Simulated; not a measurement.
# SnSe: the cell at several levels of theory, part 4 of 4

The system is a free-standing GeS-type puckered monolayer of SnSe, a generated structure that needn't be the ground state.

unnamed code, plane waves. Earlier steps stand in the parts before.

## 6. Relaxation with HSE06

It starts from the cell of step 3.

Input file input.yaml:

```yaml
crystal:
  lattice:
    - [4.6057058896, 0.0, 0.0]
    - [0.0, 4.1611566033, 0.0]
    - [0.0, 0.0, 28.9676653036]
  atoms:
    - { symbol: Sn, position: [0.0982839307, 0.0, 0.3782730746] }
    - { symbol: Se, position: [0.5017160693, 0.5, 0.3695634191] }
    - { symbol: Sn, position: [0.5982839307, 0.5, 0.277630665] }
    - { symbol: Se, position: [0.0017160693, 0.0, 0.2863403205] }
  periodic: [true, true, false]
kpoints:
  mp_grid: { grid: [4, 4, 1] }
hamiltonian:
  xc: hse06
scf:
  occupations: { method: fermi_dirac, width: 0.02 }
relax:
  f_tol: 0.005
  cell: {}
```

On the command line:

```
> dft run input.yaml --threads 4 --pin off --max-ram 7372MiB --backend cpu --events-out ev --progress --plain --runs-dir out
```

Output:

```text
Warning: RAYON_NUM_THREADS=4 ignored (pool sized by the plan → 4); use --threads N
Engine: dft, aarch64-unknown-linux-gnu
Pseudopotentials: kind: paw
Pseudopotential: Sn, paw, valence charge 14, recommended cutoff 420 eV (normal), Sn.paw
Pseudopotential: Se, paw, valence charge 16, recommended cutoff 420 eV (normal), Se.paw
Functional definition: HSE06
  parameter a = 0.25
  parameter omega = 0.11/bohr
  exchange = pbe_x - a*pbe_x_sr(omega) + a*exact_x_sr(omega)
  correlation = pbe_c
Crystal: 4 atoms, lattice volume = 555.167 Å³
Basis set: ecut = 420 eV, 10795 PW (Γ), exchange–correlation on 64×60×400 points (8 copies of the dense FFT grid, shifted against one another)
Bands: 36, of which v1, the nominal top of the filled ones, is band 30 counted from 1 (29 counted from 0)
Symmetry: 4 space group operations
Space group: Pmn21 (ITA 31), of the structure as read, at distance tolerance 8.2e-5 Å
k-points: 9 of 16 (time reversal used)
Non-local potential: Sn, projectors of the file, l = 0: 2, l = 1: 2, l = 2: 2, l = 3: 2
Non-local potential: Se, projectors of the file, l = 0: 2, l = 1: 2, l = 2: 3, l = 3: 1
PAW form: soft (Blöchl's): semilocal exchange-correlation on the pseudo side does not see the compensation charge
PAW frozen core: Sn, regenerated for the run's functional, and the local potential with it (the file was generated under x = pbe(κ = 0.804, μ = 0.2195149727645171), c = pbe(β = 0.06672455060314922))
PAW frozen core: Se, regenerated for the run's functional, and the local potential with it (the file was generated under x = pbe(κ = 0.804, μ = 0.2195149727645171), c = pbe(β = 0.06672455060314922))
PAW one-centre angular grid: Sn, 590 points (default); XC on 64 Gauss nodes
PAW one-centre angular grid: Se, 590 points (default); XC on 64 Gauss nodes
Initial density: superposition of atomic densities (neutral atoms: chi_scale 0, normalization atom), corrected by the library's trained network
Initial wavefunctions: pseudopotential atomic-orbital guess
Functional: x = pbe(κ = 0.804, μ = 0.2195149727645171), c = pbe(β = 0.06672455060314922), warm-up for x = pbe(κ = 0.804, μ = 0.2195149727645171) + 0.25 (exact − pbe) at short range (hse, ω = 0.20786987370883472 Å⁻¹), c = pbe(β = 0.06672455060314922); HSE06 as pw.x's `hse` composes it (authors' and Libxc's form: `xc: wpbeh`)
SCF iter   1: F=—  HF=-22988.148427 eV  |F-HF|=—  |Δ(HF+E_count)|=         —  Δρ=9.50e-4  dr2=8.87e-3  ethr=1.77e-3  ⟨swp⟩=11.3  Hψ=1406  notcnv=1  reapply=1
preconditioner: auto → none  [insulator: Δε(μ)=1.626 eV  Ē_g=8.345 eV  σ=0.020 eV  W_gap=1.00  n_scr=60 (ndim 8)  ℏωp=7.0 eV  f_vac=0.759  D(μ)=0.00/eV (n_scr^D=0)]
SCF iter   2: F=—  HF=-22988.150377 eV  |F-HF|=—  |Δ(HF+E_count)|=   1.95e-3  Δρ=4.92e-4  dr2=3.10e-3  ethr=1.48e-5  ⟨swp⟩=6.4  Hψ=1070  notcnv=0  defer=8
SCF iter   3: F=—  HF=-22988.149976 eV  |F-HF|=—  |Δ(HF+E_count)|=   4.01e-4  Δρ=2.36e-4  dr2=3.20e-4  ethr=5.17e-6  ⟨swp⟩=5.4  Hψ=885  notcnv=0  defer=3
SCF iter   4: F=—  HF=-22988.150284 eV  |F-HF|=—  |Δ(HF+E_count)|=   3.08e-4  Δρ=8.85e-5  dr2=4.70e-5  ethr=5.33e-7  ⟨swp⟩=4.3  Hψ=878  notcnv=0  defer=1
iter 5 solved again at ethr=5.49e-9 eV; its pass at ethr=7.84e-8 eV (dr2=3.29e-6 eV) is discarded
SCF iter   5: F=—  HF=-22988.150348 eV  |F-HF|=—  |Δ(HF+E_count)|=   6.39e-5  Δρ=2.74e-5  dr2=3.35e-6  ethr=5.49e-9  ⟨swp⟩=4.1  Hψ=1570  notcnv=0  defer=1
SCF iter   6: F=—  HF=-22988.150357 eV  |F-HF|=—  |Δ(HF+E_count)|=   9.02e-6  Δρ=8.42e-6  dr2=4.08e-7  ethr=5.49e-9  ⟨swp⟩=3.6  Hψ=769  notcnv=0  defer=1
SCF iter   7: F=—  HF=-22988.150367 eV  |F-HF|=—  |Δ(HF+E_count)|=   9.53e-6  Δρ=2.59e-6  dr2=5.54e-8  ethr=6.79e-10  ⟨swp⟩=4.1  Hψ=761  notcnv=0
SCF iter   8: F=—  HF=-22988.150367 eV  |F-HF|=—  |Δ(HF+E_count)|=   4.42e-8  Δρ=7.98e-7  dr2=5.50e-9  ethr=9.23e-11  ⟨swp⟩=4.0  Hψ=904  notcnv=0
SCF iter   9: F=—  HF=-22988.150367 eV  |F-HF|=—  |Δ(HF+E_count)|=  6.66e-10  Δρ=3.02e-7  dr2=3.97e-10  ethr=9.17e-12  ⟨swp⟩=3.6  Hψ=858  notcnv=0
SCF iter  10: F=-22988.150367 eV  HF=-22988.150367 eV  |F-HF|=1.20e-10  |Δ(HF+E_count)|=   1.42e-9  Δρ=6.42e-8  dr2=1.98e-11  ethr=1.00e-12  ⟨swp⟩=3.2  Hψ=673  notcnv=0
SCF 1 converged in 10 iterations: F = -22988.150367 eV  dr2 = 1.98e-11
Initial density: handed on by an earlier stage of this run
Initial wavefunctions: those handed on with the density
Functional: x = pbe(κ = 0.804, μ = 0.2195149727645171) + 0.25 (exact − pbe) at short range (hse, ω = 0.20786987370883472 Å⁻¹), c = pbe(β = 0.06672455060314922); HSE06 as pw.x's `hse` composes it (authors' and Libxc's form: `xc: wpbeh`)
Exchange kernel: α = 0.2500, screened, ω = 0.2079 Å⁻¹, Wigner–Seitz truncation, v(0) = 1042.7108 eV·Å³, q-mesh 4×4×1, nearest image of the exchange supercell L = 16.64 Å, pair-density grid 32×30×200, without the augmentation charges, whose exchange is taken in its separable form by FFT convolution over the k-point mesh (the finest that the files' search goes to), smooth part of the exact exchange by density-matrix convolution
Frozen-core exchange: fock
iter 1 solved again at ethr=3.32e-5 eV; its pass at ethr=1.00e-1 eV (dr2=1.99e-2 eV) is discarded
SCF iter   1: F=—  HF=-22999.259106 eV  |F-HF|=—  |Δ(HF+E_count)|=         —  Δρ=2.23e-3  dr2=2.85e-2  ethr=3.32e-5  ⟨swp⟩=9.9  Hψ=2061  notcnv=1
preconditioner: auto → none  [insulator: Δε(μ)=2.256 eV  Ē_g=9.496 eV  σ=0.020 eV  W_gap=1.00  n_scr=60 (ndim 8)  ℏωp=7.0 eV  f_vac=0.761  D(μ)=0.00/eV (n_scr^D=0)]
SCF iter   2: F=—  HF=-22999.242923 eV  |F-HF|=—  |Δ(HF+E_count)|=   1.62e-2  Δρ=1.10e-3  dr2=6.99e-3  ethr=3.32e-5  ⟨swp⟩=3.8  Hψ=893  notcnv=0  defer=5
SCF iter   3: F=—  HF=-22999.241978 eV  |F-HF|=—  |Δ(HF+E_count)|=   9.45e-4  Δρ=3.81e-4  dr2=2.34e-3  ethr=7.33e-6  ⟨swp⟩=4.2  Hψ=852  notcnv=0  defer=1
SCF iter   4: F=—  HF=-22999.255670 eV  |F-HF|=—  |Δ(HF+E_count)|=   1.37e-2  Δρ=4.03e-4  dr2=8.63e-4  ethr=1.24e-6  ⟨swp⟩=5.1  Hψ=1207  notcnv=0  defer=1
SCF iter   5: F=—  HF=-22999.255408 eV  |F-HF|=—  |Δ(HF+E_count)|=   2.62e-4  Δρ=5.67e-5  dr2=5.74e-5  ethr=1.24e-6  ⟨swp⟩=3.4  Hψ=690  notcnv=0  defer=1
SCF iter   6: F=—  HF=-22999.255646 eV  |F-HF|=—  |Δ(HF+E_count)|=   2.37e-4  Δρ=6.77e-5  dr2=3.20e-5  ethr=3.73e-8  ⟨swp⟩=4.3  Hψ=1078  notcnv=0  defer=1
SCF iter   7: F=-22999.255638 eV  HF=-22999.255637 eV  |F-HF|=9.15e-8  |Δ(HF+E_count)|=   8.10e-6  Δρ=1.08e-5  dr2=2.19e-6  ethr=3.73e-8  ⟨swp⟩=4.0  Hψ=691  notcnv=0  defer=1
SCF 2 stopped early in 7 iterations: F = -22999.255638 eV  dr2 = 2.19e-6
  Residual-converged pass: ⟨swp⟩=5.1  Hψ=1198  notcnv=0  max |occ|·‖R‖ = 6.3e-6 eV (tolerance 6.7e-6 eV)  dr2=2.30e-6  dr2_onsite=9.63e-8  max |Δocc| = 0.0e0
hybrid outer 1: dexx = +1.544e-2 eV, tail = 1.56e-4 eV
Exchange kernel: α = 0.2500, screened, ω = 0.2079 Å⁻¹, Wigner–Seitz truncation, v(0) = 1042.7108 eV·Å³, q-mesh 4×4×1, nearest image of the exchange supercell L = 16.64 Å, pair-density grid 32×30×200, without the augmentation charges, whose exchange is taken in its separable form by FFT convolution over the k-point mesh (the finest that the files' search goes to), smooth part of the exact exchange by density-matrix convolution
Frozen-core exchange: fock
SCF iter   1: F=—  HF=-22999.255654 eV  |F-HF|=—  |Δ(HF+E_count)|=         —  Δρ=2.04e-5  dr2=2.90e-6  ethr=1.30e-6  ⟨swp⟩=5.8  Hψ=737  notcnv=0
preconditioner: auto → none  [insulator: Δε(μ)=2.245 eV  Ē_g=9.483 eV  σ=0.020 eV  W_gap=1.00  n_scr=60 (ndim 8)  ℏωp=7.0 eV  f_vac=0.761  D(μ)=0.00/eV (n_scr^D=0)]
SCF iter   2: F=—  HF=-22999.255656 eV  |F-HF|=—  |Δ(HF+E_count)|=   2.48e-6  Δρ=1.18e-5  dr2=6.36e-7  ethr=4.41e-9  ⟨swp⟩=4.6  Hψ=1058  notcnv=0
SCF iter   3: F=—  HF=-22999.255656 eV  |F-HF|=—  |Δ(HF+E_count)|=   9.04e-8  Δρ=5.21e-6  dr2=2.91e-7  ethr=6.37e-10  ⟨swp⟩=3.0  Hψ=629  notcnv=0
SCF iter   4: F=—  HF=-22999.255657 eV  |F-HF|=—  |Δ(HF+E_count)|=   1.46e-6  Δρ=3.73e-6  dr2=1.40e-7  ethr=8.39e-11  ⟨swp⟩=5.1  Hψ=1172  notcnv=0
SCF iter   5: F=—  HF=-22999.255657 eV  |F-HF|=—  |Δ(HF+E_count)|=   4.09e-8  Δρ=7.40e-7  dr2=5.31e-9  ethr=8.39e-11  ⟨swp⟩=3.6  Hψ=692  notcnv=0
SCF iter   6: F=—  HF=-22999.255657 eV  |F-HF|=—  |Δ(HF+E_count)|=   2.56e-8  Δρ=4.40e-7  dr2=1.61e-9  ethr=2.73e-12  ⟨swp⟩=5.1  Hψ=997  notcnv=0
SCF iter   7: F=-22999.255657 eV  HF=-22999.255657 eV  |F-HF|=1.38e-10  |Δ(HF+E_count)|=  4.62e-10  Δρ=1.18e-7  dr2=3.97e-10  ethr=2.27e-12  ⟨swp⟩=2.9  Hψ=613  notcnv=0
SCF 3 stopped early in 7 iterations: F = -22999.255657 eV  dr2 = 3.97e-10
  Residual-converged pass: ⟨swp⟩=4.1  Hψ=874  notcnv=0  max |occ|·‖R‖ = 7.5e-7 eV (tolerance 8.4e-7 eV)  dr2=3.94e-10  dr2_onsite=1.00e-11  max |Δocc| = 0.0e0
hybrid outer 2: dexx = +1.571e-6 eV, tail = 5.33e-8 eV, Δε = 3.67e-3 eV (about 1.32e-4 eV left of the loop's levels), ΔF = 1.54e-2 eV/Å (tail 2.60e-3)
Exchange kernel: α = 0.2500, screened, ω = 0.2079 Å⁻¹, Wigner–Seitz truncation, v(0) = 1042.7108 eV·Å³, q-mesh 4×4×1, nearest image of the exchange supercell L = 16.64 Å, pair-density grid 32×30×200, without the augmentation charges, whose exchange is taken in its separable form by FFT convolution over the k-point mesh (the finest that the files' search goes to), smooth part of the exact exchange by density-matrix convolution
Frozen-core exchange: fock
SCF iter   1: F=—  HF=-22999.255657 eV  |F-HF|=—  |Δ(HF+E_count)|=         —  Δρ=4.71e-7  dr2=1.13e-9  ethr=4.45e-10  ⟨swp⟩=11.4  Hψ=977  notcnv=0
preconditioner: auto → none  [insulator: Δε(μ)=2.245 eV  Ē_g=9.484 eV  σ=0.020 eV  W_gap=1.00  n_scr=60 (ndim 8)  ℏωp=7.0 eV  f_vac=0.761  D(μ)=0.00/eV (n_scr^D=0)]
SCF iter   2: F=—  HF=-22999.255657 eV  |F-HF|=—  |Δ(HF+E_count)|=   1.20e-9  Δρ=1.51e-7  dr2=5.95e-10  ethr=1.64e-12 (applied; sched 1.24e-12)  ⟨swp⟩=5.0  Hψ=1179  notcnv=0
SCF iter   3: F=—  HF=-22999.255657 eV  |F-HF|=—  |Δ(HF+E_count)|=   1.13e-9  Δρ=8.96e-8  dr2=3.77e-11  ethr=1.04e-12 (applied; sched 1.00e-12)  ⟨swp⟩=4.1  Hψ=743  notcnv=0
SCF iter   4: F=-22999.255657 eV  HF=-22999.255657 eV  |F-HF|=4.73e-11  |Δ(HF+E_count)|=  1.35e-10  Δρ=2.61e-8  dr2=3.41e-12  ethr=1.00e-12  ⟨swp⟩=2.2  Hψ=596  notcnv=0
SCF 4 converged in 4 iterations: F = -22999.255657 eV  dr2 = 3.41e-12
  Residual-converged pass: ⟨swp⟩=6.2  Hψ=1280  notcnv=0  max |occ|·‖R‖ = 9.8e-9 eV (tolerance 1.0e-8 eV)  dr2=3.45e-12  dr2_onsite=5.69e-13  max |Δocc| = 0.0e0
hybrid outer 3: dexx = +1.106e-9 eV, tail = 4.17e-11 eV, Δε = 3.77e-5 eV (about 1.67e-6 eV left of the loop's levels), ΔF = 1.48e-4 eV/Å (tail 6.56e-5)
relax step   1: F+E_penalty+E_count = -22999.25565740 eV  Δ(F+E_penalty+E_count) = +0.000e0 eV  max|allowed force component| = 7.494e-2 eV/Å  Δτ_max = 0.0000 Å  P = -0.213 N/m  Ω = 555.167 Å³  fix = [c, alpha, beta]  reactions: c +0.000 N/m  (28 SCF iters, accepted)
[... 48 lines left out ...]
relax step   2: F+E_penalty+E_count = -22999.25995472 eV  Δ(F+E_penalty+E_count) = -4.297e-3 eV  max|allowed force component| = 4.648e-2 eV/Å  Δτ_max = 0.0386 Å  P = +0.056 N/m  Ω = 551.350 Å³  energy of the carried Pulay correction = +1.576e-4 eV  fix = [c, alpha, beta]  reactions: c +0.000 N/m  (21 SCF iters, accepted)
[... 45 lines left out ...]
relax step   3: F+E_penalty+E_count = -22999.26235532 eV  Δ(F+E_penalty+E_count) = -2.401e-3 eV  max|allowed force component| = 2.611e-2 eV/Å  Δτ_max = 0.0117 Å  P = +0.040 N/m  Ω = 549.247 Å³  energy of the carried Pulay correction = +2.448e-4 eV  fix = [c, alpha, beta]  reactions: c +0.000 N/m  (18 SCF iters, accepted)
Crystal: 4 atoms, lattice volume = 543.728 Å³
Basis set: ecut = 420 eV, 10627 PW (Γ), exchange–correlation on 64×60×400 points (8 copies of the dense FFT grid, shifted against one another)
Exchange kernel: α = 0.2500, screened, ω = 0.2079 Å⁻¹, Wigner–Seitz truncation, v(0) = 1042.5089 eV·Å³, q-mesh 4×4×1, nearest image of the exchange supercell L = 16.75 Å, pair-density grid 32×30×200, without the augmentation charges, whose exchange is taken in its separable form by FFT convolution over the k-point mesh (the finest that the files' search goes to), smooth part of the exact exchange by density-matrix convolution
Frozen-core exchange: fock
iter 1 solved again at ethr=7.09e-5 eV; its pass at ethr=1.00e-1 eV (dr2=4.26e-2 eV) is discarded
SCF iter   1: F=—  HF=-22998.918426 eV  |F-HF|=—  |Δ(HF+E_count)|=         —  Δρ=1.51e-3  dr2=1.90e-2  ethr=7.09e-5  ⟨swp⟩=5.1  Hψ=2058  notcnv=0
preconditioner: auto → none  [insulator: Δε(μ)=2.178 eV  Ē_g=9.561 eV  σ=0.020 eV  W_gap=1.00  n_scr=60 (ndim 8)  ℏωp=7.1 eV  f_vac=0.761  D(μ)=0.00/eV (n_scr^D=0)]
iter 2 solved again at ethr=1.75e-6 eV; its pass at ethr=2.88e-5 eV (dr2=1.05e-3 eV) is discarded
SCF iter   2: F=—  HF=-22998.908205 eV  |F-HF|=—  |Δ(HF+E_count)|=   1.02e-2  Δρ=3.65e-4  dr2=2.38e-2  ethr=1.75e-6  ⟨swp⟩=3.1  Hψ=1627  notcnv=0  defer=1
SCF iter   3: F=—  HF=-22999.270883 eV  |F-HF|=—  |Δ(HF+E_count)|=   3.63e-1  Δρ=1.40e-3  dr2=1.43e-2  ethr=1.71e-6  ⟨swp⟩=5.1  Hψ=1411  notcnv=0  defer=1
SCF iter   4: F=—  HF=-22999.262750 eV  |F-HF|=—  |Δ(HF+E_count)|=   8.13e-3  Δρ=2.94e-4  dr2=6.73e-4  ethr=1.71e-6  ⟨swp⟩=5.1  Hψ=1314  notcnv=0  defer=1
SCF iter   5: F=—  HF=-22999.262605 eV  |F-HF|=—  |Δ(HF+E_count)|=   1.45e-4  Δρ=1.40e-4  dr2=2.54e-4  ethr=9.33e-7  ⟨swp⟩=4.0  Hψ=722  notcnv=0  defer=1
SCF iter   6: F=-22999.264481 eV  HF=-22999.264610 eV  |F-HF|=1.29e-4  |Δ(HF+E_count)|=   2.00e-3  Δρ=1.49e-4  dr2=1.44e-4  ethr=1.66e-7  ⟨swp⟩=4.3  Hψ=1172  notcnv=0  defer=1
SCF 13 stopped early in 6 iterations: F = -22999.264481 eV  dr2 = 1.44e-4
  Residual-converged pass: ⟨swp⟩=5.4  Hψ=1131  notcnv=0  max |occ|·‖R‖ = 6.6e-6 eV (tolerance 6.7e-6 eV)  dr2=1.44e-4  dr2_onsite=4.29e-5  max |Δocc| = 0.0e0
hybrid outer 1: dexx = +3.823e-1 eV, tail = 6.83e-3 eV
Exchange kernel: α = 0.2500, screened, ω = 0.2079 Å⁻¹, Wigner–Seitz truncation, v(0) = 1042.5089 eV·Å³, q-mesh 4×4×1, nearest image of the exchange supercell L = 16.75 Å, pair-density grid 32×30×200, without the augmentation charges, whose exchange is taken in its separable form by FFT convolution over the k-point mesh (the finest that the files' search goes to), smooth part of the exact exchange by density-matrix convolution
Frozen-core exchange: fock
SCF iter   1: F=—  HF=-22999.266165 eV  |F-HF|=—  |Δ(HF+E_count)|=         —  Δρ=6.77e-5  dr2=3.73e-5  ethr=5.69e-5  ⟨swp⟩=4.1  Hψ=667  notcnv=1
preconditioner: auto → none  [insulator: Δε(μ)=2.169 eV  Ē_g=9.605 eV  σ=0.020 eV  W_gap=1.00  n_scr=60 (ndim 8)  ℏωp=7.1 eV  f_vac=0.762  D(μ)=0.00/eV (n_scr^D=0)]
SCF iter   2: F=—  HF=-22999.266375 eV  |F-HF|=—  |Δ(HF+E_count)|=   2.10e-4  Δρ=6.82e-5  dr2=1.47e-5  ethr=5.18e-8  ⟨swp⟩=5.1  Hψ=1244  notcnv=0  defer=1
SCF iter   3: F=—  HF=-22999.266375 eV  |F-HF|=—  |Δ(HF+E_count)|=   1.52e-7  Δρ=2.49e-5  dr2=7.13e-6  ethr=1.43e-8  ⟨swp⟩=4.1  Hψ=739  notcnv=0  defer=1
SCF iter   4: F=—  HF=-22999.266421 eV  |F-HF|=—  |Δ(HF+E_count)|=   4.69e-5  Δρ=1.45e-5  dr2=2.04e-6  ethr=1.30e-9  ⟨swp⟩=5.0  Hψ=1172  notcnv=0  defer=1
SCF iter   5: F=—  HF=-22999.266421 eV  |F-HF|=—  |Δ(HF+E_count)|=   6.11e-7  Δρ=3.56e-6  dr2=1.57e-7  ethr=1.30e-9  ⟨swp⟩=4.2  Hψ=760  notcnv=0  defer=1
SCF iter   6: F=-22999.266421 eV  HF=-22999.266421 eV  |F-HF|=2.08e-8  |Δ(HF+E_count)|=   4.48e-7  Δρ=2.24e-6  dr2=3.82e-8  ethr=1.37e-10  ⟨swp⟩=4.6  Hψ=995  notcnv=0  defer=1
SCF 14 stopped early in 6 iterations: F = -22999.266421 eV  dr2 = 3.82e-8
  Residual-converged pass: ⟨swp⟩=3.3  Hψ=672  notcnv=0  max |occ|·‖R‖ = 5.9e-6 eV (tolerance 6.1e-6 eV)  dr2=3.82e-8  dr2_onsite=1.05e-8  max |Δocc| = 0.0e0
hybrid outer 2: dexx = +6.177e-5 eV, tail = 1.32e-5 eV, Δε = 1.03e-2 eV (about 6.95e-4 eV left of the loop's levels), ΔF = 6.01e-1 eV/Å (tail 1.94e-1)
Step cancelled. What follows is not a result of the run: it is the report of the last solve that finished, which stopped early after 6 SCF iterations.
Free energy (F): -22999.266421 eV
Frozen-core exchange: fock
Harris-Foulkes:  -22999.266421 eV  (|F-HF|=2.08e-8)
Internal energy: -22999.266421 eV  (E = F + TS)
E sigma→0 (E₀):  -22999.266421 eV
Fermi energy:    -3.974048 eV
--- Per-component energies (eV) ---
  E_band       = -1888.057351
  E_kinetic    = 604.389603
  E_local      = -104306.680311  (includes V_loc(G=0)·N_el)
  E_nonlocal   = -1260.235140
  E_hartree    = 51938.777776
  E_xc         = -768.796625
  E_vxc        = -310.883764  (∫ρ·V_xc dr)
  E_exx        = -208.726281  (= α·E_x^exact, valence–valence)
  E_paw        = -12094.496669  (= ΣΔE_a)
  E_vpaw       = -74.761947  (= ΣTr[D̂ρ^β])
  E_aug_tail   = -0.001153  (compensation charges beyond the density's cutoff)
  E_ewald      = 43098.122805
  E_core_change = -1.624214  (= ΣΔE_core)
  E_smearing   = -0.000000  (= −TS)
  E_closure    = 0.003788  (closes the sum)
  Σ components = -22999.266421   (vs F -22999.266421, Δ=0.00e0)
The forces on the atoms of this solve lack the exact exchange's share and are left out.
--- Band table (eV; the first three rows and the last of 9) ---
  k-point 0: bands = ["-55.8911", "-55.8910", "-55.8890", "-55.8889", "-55.8683", "-55.8682", "-55.8610", "-55.8608", "-55.8543", "-55.8542", "-28.1059", "-28.0999", "-28.0935", "-28.0921", "-28.0769", "-28.0534", "-28.0375", "-28.0273", "-28.0259", "-28.0155", "-19.6297", "-18.3315", "-11.7868", "-10.1232", "-8.7697", "-8.3652", "-8.1011", "-6.8078", "-6.7224", "-5.1989", "-2.7641", "-1.1482"]
[... 3 lines left out ...]
  the weakly bound empty levels are not read free of the cell's end (exact_exchange)
End of that report.
Error: SIGTERM received: cancelled by the caller after 2 completed hybrid outer cycles
```

Run time: 9.6 min. Hardware: 4 threads of Arm Neoverse V1, shared host.

Time ran out before the end; no value is taken from it.

## 7. All levels compared

This closing draws on all 4 parts.

| level | a (Å) | b (Å) | area (Å²/atom) | SCF geometries |
| --- | --- | --- | --- | --- |
| PBE | 4.397 | 4.294 | 4.720 | 9 |
| r2SCAN | 4.606 | 4.161 | 4.791 | 9 |
| PBEsol | 4.231 | 4.233 | 4.478 | 8 |
| LDA | 4.188 | 4.192 | 4.389 | 8 |

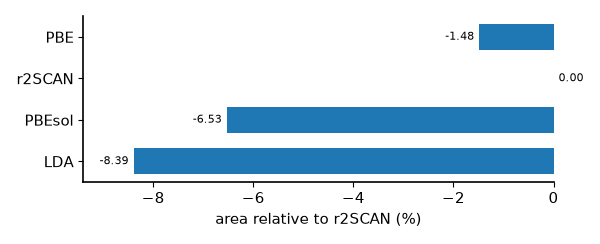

Relaxed area of each level against r2SCAN.

**Reading.** From the start to the first minimum the area moved by +4.7 %. LDA gives the smallest cell and r2SCAN the largest; they differ by 9.2 % in area, a mean of 4.5 % in length. LDA's area lies 7.0 % below PBE's. The meshes differ: PBE 6×6×1, r2SCAN 6×6×1, PBEsol 6×6×1, LDA 6×6×1, HSE06 4×4×1.
